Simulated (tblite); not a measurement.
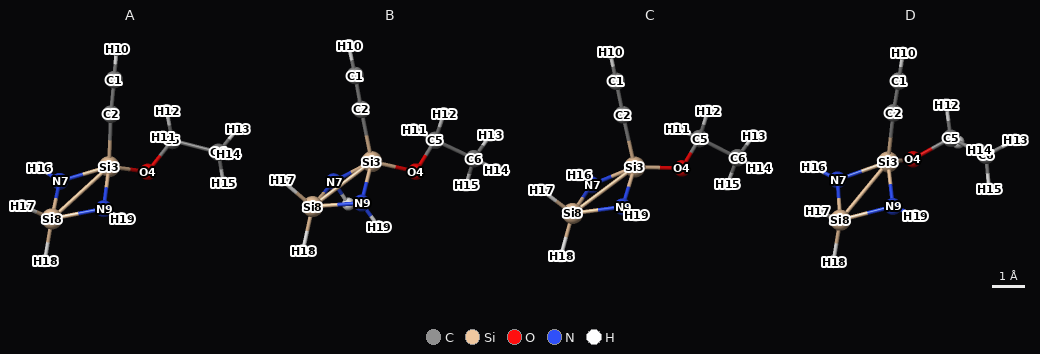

4 geometries from one relaxation of C4H10N2OSi2, in shuffled order. The picture is a ball-and-stick view, seen at a tilt.

Level of theory: GFN2-xTB geometry optimisation, gas phase in tblite. 

Question: Order the frames from highest to lowest energy.

Answer: B, C, A, D. They are steps 0, 24, 151, 228, at +174.2 kJ/mol, +16.4 kJ/mol, +5.62 kJ/mol relative to the last. The largest move after the best rigid fit is that of H16, 2.13 Å. By element the largest moves are H 2.13 Å, O 1.47 Å, C 0.89 Å, N 0.70 Å, Si 0.59 Å. Among the contacts that change: Si3–Si8 2.400 → 2.567 Å, Si3–N9 1.691 → 1.739 Å, Si8–N9 1.695 → 1.739 Å, N7–Si8 1.702 → 1.732 Å. Among the angles between lasting bonds that change: Si3–N7–H16 104.2° → 130.9°, Si3–N9–H19 105.3° → 131.6°, Si8–N7–H16 106.1° → 131.9°. Among other motions, torsion angles change about O4–C5 by about 120°, Si3–O4 by about 70°. Over 228 geometry steps the energy falls by 174.2 kJ/mol. Cost: 2.3 s on 1 thread of Arm Neoverse V1, with other jobs on the host.
